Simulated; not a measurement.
# Bridging oxygens in 83SiO₂–17PbO (mol %) glass

An 83SiO₂–17PbO (mol %) glass at 3.48 g/cm³. The cell comes from a melt at 5000 K, run with the pair potential of Pedone and co-workers (2006) and cooled to 300 K at 50 K/ps; then Pb took the place of Sr. After that cell and atoms were relaxed with PBE.

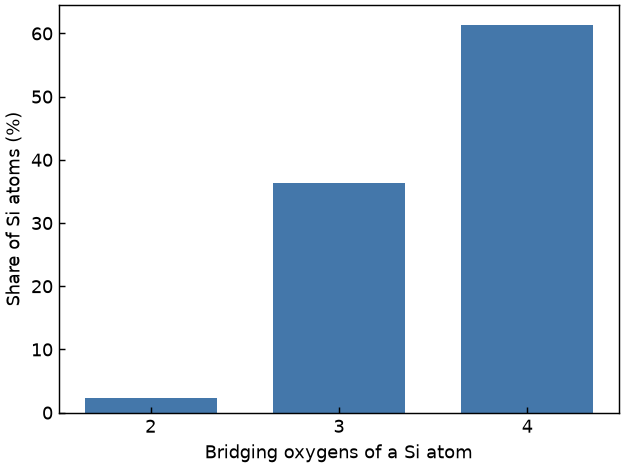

All 44 Si atoms have four oxygen neighbours. Bonds to Pb aren't counted here. An oxygen bridges where it is bound to two or more Si atoms: 79 of the 97 oxygens do, 18 hang on one such atom. On average a Si atom has 3.59 bridging oxygens. The composition alone fixes this mean: with 97 oxygens for 44 fourfold Si atoms and no oxygen left over, it has to be 8 − 2 × 97/44 = 3.59. The spread about it is the melt's doing. Neighbouring units (each a Si atom with its oxygens) share one corner each, never an edge.

Unless a measurement is named, the values are calculated.

Measured cost: 14 min on 8 threads of Arm Neoverse N1, shared host (cell relaxation, PBE, Si44Pb9O97, 150 atoms, k-mesh 1×1×1, cutoff 420 eV).
